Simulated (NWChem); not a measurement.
**C3H8Si: energy and gradient calculation (part 1 of 2)**

System: C3H8Si.
Method: HF/3-21G, RHF (NWChem 7.3.0).

The geometry comes from this level: PBE0-D4/def2-TZVP.

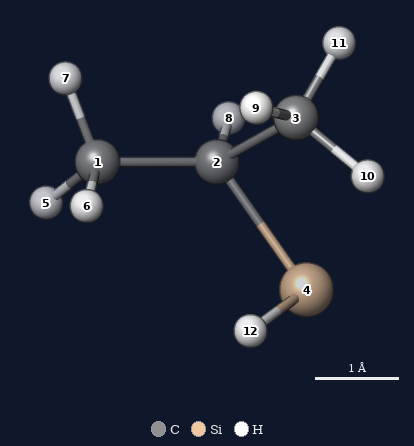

The structure (ball-and-stick view, seen at a tilt; atoms are numbered from 1 in the order of the input).

Input:
```
start c3h8si
title "C3H8Si"
memory total 2200 mb
charge 0

geometry units angstrom noautosym nocenter noautoz
   C     -0.253100     0.907000    -1.062800
   C      0.097600    -0.436300    -0.460200
   C      0.789900    -0.357500     0.904100
   Si    -1.169000    -1.505700     0.467600
   H     -0.840100     0.787500    -1.976500
   H     -0.850600     1.498900    -0.364400
   H      0.640200     1.486400    -1.322400
   H      0.694200    -1.034400    -1.150400
   H      0.750400     0.645900     1.325000
   H      0.284700    -1.010900     1.698600
   H      1.807500    -0.747500     0.908500
   H     -1.874800    -0.288600     1.067000
end

basis spherical bse
   C library 3-21G
   Si library 3-21G
   H library 3-21G
end

scf
   thresh 1e-08
   maxiter 80
end

task scf gradient
```

Machine: 1 thread of Intel Xeon (Granite Rapids), 16 GiB of memory available, shared host.

Launch command:
```bash
nwchem c3h8si.nw > c3h8si.out
```

Output:
```
Northwest Computational Chemistry Package (NWChem) 7.3.0
             --------------------------------------------------------

           Job information
           ---------------

    nwchem branch   = 7.3.0
    use scalapack   = T
    input           = c3h8si.nw
    prefix          = c3h8si.
    data base       = ./c3h8si.db
    status          = startup
    nproc           =        1

           Memory information
           ------------------

    heap     =     72089600 doubles =      550.0 Mbytes
    stack    =     72089597 doubles =      550.0 Mbytes
    global   =    144179200 doubles =     1100.0 Mbytes (distinct from heap & stack)
    total    =    288358397 doubles =     2200.0 Mbytes
    verify   = yes
    hardfail = no

           Directory information
           ---------------------

  0 permanent = .
  0 scratch   = .

                                NWChem Input Module
                                -------------------

                                      C3H8Si
                                      ------

 Scaling coordinates for geometry "geometry" by  1.889725989
 (inverse scale =  0.529177249)

                             Geometry "geometry" -> ""
                             -------------------------

 Output coordinates in angstroms (scale by  1.889725989 to convert to a.u.)

  No.       Tag          Charge          X              Y              Z
 ---- ---------------- ---------- -------------- -------------- --------------
    1 C                    6.0000    -0.25310000     0.90700000    -1.06280000
    2 C                    6.0000     0.09760000    -0.43630000    -0.46020000
    3 C                    6.0000     0.78990000    -0.35750000     0.90410000
    4 Si                  14.0000    -1.16900000    -1.50570000     0.46760000
    5 H                    1.0000    -0.84010000     0.78750000    -1.97650000
    6 H                    1.0000    -0.85060000     1.49890000    -0.36440000
    7 H                    1.0000     0.64020000     1.48640000    -1.32240000
    8 H                    1.0000     0.69420000    -1.03440000    -1.15040000
    9 H                    1.0000     0.75040000     0.64590000     1.32500000
   10 H                    1.0000     0.28470000    -1.01090000     1.69860000
   11 H                    1.0000     1.80750000    -0.74750000     0.90850000
   12 H                    1.0000    -1.87480000    -0.28860000     1.06700000

      Atomic Mass
      -----------

      C                 12.000000
      Si                27.976930
      H                  1.007825

 Effective nuclear repulsion energy (a.u.)     159.9909846672

            Nuclear Dipole moment (a.u.)
            ----------------------------
        X                 Y               Z
 ---------------- ---------------- ----------------
   -22.5786350842   -36.0244134381     5.7039489239

            XYZ format geometry
            -------------------
    12
 geometry
 C                    -0.25310000     0.90700000    -1.06280000
 C                     0.09760000    -0.43630000    -0.46020000
 C                     0.78990000    -0.35750000     0.90410000
 Si                   -1.16900000    -1.50570000     0.46760000
 H                    -0.84010000     0.78750000    -1.97650000
 H                    -0.85060000     1.49890000    -0.36440000
 H                     0.64020000     1.48640000    -1.32240000
 H                     0.69420000    -1.03440000    -1.15040000
 H                     0.75040000     0.64590000     1.32500000
 H                     0.28470000    -1.01090000     1.69860000
 H                     1.80750000    -0.74750000     0.90850000
 H                    -1.87480000    -0.28860000     1.06700000

 ==============================================================================
                                internuclear distances
 ------------------------------------------------------------------------------
       center one      |      center two      | atomic units |  angstroms
 ------------------------------------------------------------------------------
    2 C                |   1 C                |     2.86003  |     1.51346
    3 C                |   2 C                |     2.89492  |     1.53193
    4 Si               |   2 C                |     3.58984  |     1.89966
    5 H                |   1 C                |     2.06465  |     1.09256
    6 H                |   1 C                |     2.06587  |     1.09321
    7 H                |   1 C                |     2.07102  |     1.09594
    8 H                |   2 C                |     2.06147  |     1.09089
    9 H                |   3 C                |     2.05757  |     1.08882
   10 H                |   3 C                |     2.16569  |     1.14603
   11 H                |   3 C                |     2.05939  |     1.08978
   12 H                |   4 Si               |     2.88996  |     1.52930
 ------------------------------------------------------------------------------
                         number of included internuclear distances:         11
 ==============================================================================

 ==============================================================================
                                 internuclear angles
 ------------------------------------------------------------------------------
        center 1       |       center 2       |       center 3       |  degrees
 ------------------------------------------------------------------------------
    2 C                |   1 C                |   5 H                |   111.12
    2 C                |   1 C                |   6 H                |   110.66
    2 C                |   1 C                |   7 H                |   112.00
    5 H                |   1 C                |   6 H                |   107.45
    5 H                |   1 C                |   7 H                |   107.32
    6 H                |   1 C                |   7 H                |   108.09
    1 C                |   2 C                |   3 C                |   114.43
    1 C                |   2 C                |   4 Si               |   122.66
    1 C                |   2 C                |   8 H                |   111.19
    3 C                |   2 C                |   4 Si               |    83.99
    3 C                |   2 C                |   8 H                |   110.15
    4 Si               |   2 C                |   8 H                |   111.41
    2 C                |   3 C                |   9 H                |   112.04
    2 C                |   3 C                |  10 H                |   112.88
    2 C                |   3 C                |  11 H                |   114.03
    9 H                |   3 C                |  10 H                |   103.97
    9 H                |   3 C                |  11 H                |   111.23
   10 H                |   3 C                |  11 H                |   101.82
    2 C                |   4 Si               |  12 H                |    92.93
 ------------------------------------------------------------------------------
                            number of included internuclear angles:         19
 ==============================================================================

                      Basis "ao basis" -> "" (spherical)
                      -----
  [basis functions not shown]

 Summary of "ao basis" -> "" (spherical)
 ------------------------------------------------------------------------------
       Tag                 Description            Shells   Functions and Types
 ---------------- ------------------------------  ------  ---------------------
 C                           3-21G                   5        9   3s2p
 Si                          3-21G                   7       13   4s3p
 H                           3-21G                   2        2   2s

                                 NWChem SCF Module
                                 -----------------

                                      C3H8Si

  ao basis        = "ao basis"
  functions       =    56
  atoms           =    12
  closed shells   =    20
  open shells     =     0
  charge          =   0.00
  wavefunction    = RHF
  input vectors   = atomic
  output vectors  = ./c3h8si.movecs
  use symmetry    = F
  symmetry adapt  = F

 Summary of "ao basis" -> "ao basis" (spherical)
 ------------------------------------------------------------------------------
       Tag                 Description            Shells   Functions and Types
 ---------------- ------------------------------  ------  ---------------------
 C                           3-21G                   5        9   3s2p
 Si                          3-21G                   7       13   4s3p
 H                           3-21G                   2        2   2s

 Forming initial guess at       0.0s

      Superposition of Atomic Density Guess
      -------------------------------------

 Sum of atomic energies:        -403.69409360

      Non-variational initial energy
      ------------------------------

 Total energy =    -406.173200
 1-e energy   =    -871.257643
 2-e energy   =     305.093458
 HOMO         =      -0.214487
 LUMO         =      -0.016456

 Starting SCF solution at       0.1s

 ----------------------------------------------
         Quadratically convergent ROHF

 Convergence threshold     :          1.000E-08
 Maximum no. of iterations :           80
 Final Fock-matrix accuracy:          1.000E-10
 ----------------------------------------------

              iter       energy          gnorm     gmax       time
             ----- ------------------- --------- --------- --------
                 1     -404.9054789993  5.86D-01  1.42D-01      0.2
                 2     -404.9370934870  1.59D-01  3.04D-02      0.3
                 3     -404.9399272287  8.94D-03  3.68D-03      0.6
                 4     -404.9399523444  4.76D-05  1.48D-05      1.3
                 5     -404.9399523448  1.13D-09  3.01D-10      2.4

       Final RHF  results
       ------------------

         Total SCF energy =   -404.939952344793
      One-electron energy =   -873.815869595595
      Two-electron energy =    308.884932583622
 Nuclear repulsion energy =    159.990984667181

        Time for solution =      2.4s

             Final eigenvalues
             -----------------

              1
    1  -68.2890
    2  -11.2028
    3  -11.1690
    4  -11.1628
    5   -6.0938
    6   -4.1869
    7   -4.1849
    8   -4.1836
    9   -1.0884
   10   -0.9577
   11   -0.8104
   12   -0.6978
   13   -0.6388
   14   -0.5737
   15   -0.5595
   16   -0.5265
   17   -0.5035
   18   -0.4908
   19   -0.3954
   20   -0.3079
   21    0.0738
   22    0.1768
   23    0.2519
   24    0.2739
   25    0.2927
   26    0.3185
   27    0.3346
   28    0.3463
   29    0.3533
   30    0.4002

                       ROHF Final Molecular Orbital Analysis
                       -------------------------------------

 Vector    9  Occ=2.000000D+00  E=-1.088390D+00
              MO Center=  2.8D-01, -2.3D-01,  7.8D-02, r^2= 1.7D+00
   Bfn.  Coefficient  Atom+Function         Bfn.  Coefficient  Atom+Function
  ----- ------------  ---------------      ----- ------------  ---------------
    15      0.371107   2 C  s                24      0.358860   3 C  s
     6      0.213205   1 C  s

 Vector   10  Occ=2.000000D+00  E=-9.576598D-01
              MO Center=  1.1D-01,  3.5D-01, -3.1D-01, r^2= 2.8D+00
   Bfn.  Coefficient  Atom+Function         Bfn.  Coefficient  Atom+Function
  ----- ------------  ---------------      ----- ------------  ---------------
     6      0.489765   1 C  s                24     -0.419626   3 C  s
     1     -0.166333   1 C  s                 2      0.157251   1 C  s

 Vector   11  Occ=2.000000D+00  E=-8.104478D-01
              MO Center=  2.5D-01, -1.2D-01, -1.3D-01, r^2= 2.9D+00
   Bfn.  Coefficient  Atom+Function         Bfn.  Coefficient  Atom+Function
  ----- ------------  ---------------      ----- ------------  ---------------
    15      0.554599   2 C  s                24     -0.359103   3 C  s
     6     -0.313254   1 C  s

 Vector   12  Occ=2.000000D+00  E=-6.977598D-01
              MO Center= -1.5D-01, -5.7D-01,  3.6D-01, r^2= 3.0D+00
   Bfn.  Coefficient  Atom+Function         Bfn.  Coefficient  Atom+Function
  ----- ------------  ---------------      ----- ------------  ---------------
    33      0.240088   4 Si s                37      0.229400   4 Si s
    29     -0.197837   4 Si s                21     -0.166243   3 C  px
    12     -0.158470   2 C  px

 Vector   13  Occ=2.000000D+00  E=-6.388300D-01
              MO Center=  3.6D-01, -8.0D-02,  1.4D-01, r^2= 2.9D+00
   Bfn.  Coefficient  Atom+Function         Bfn.  Coefficient  Atom+Function
  ----- ------------  ---------------      ----- ------------  ---------------
    22      0.250348   3 C  py               26      0.211077   3 C  py
     5      0.182285   1 C  pz               13      0.160242   2 C  py
```

The NWChem run behind this (12 atoms in its input) needed 3.6 s of wall time on one thread of Intel Xeon 6975P-C (Granite Rapids). The machine was shared, so the time is rough.
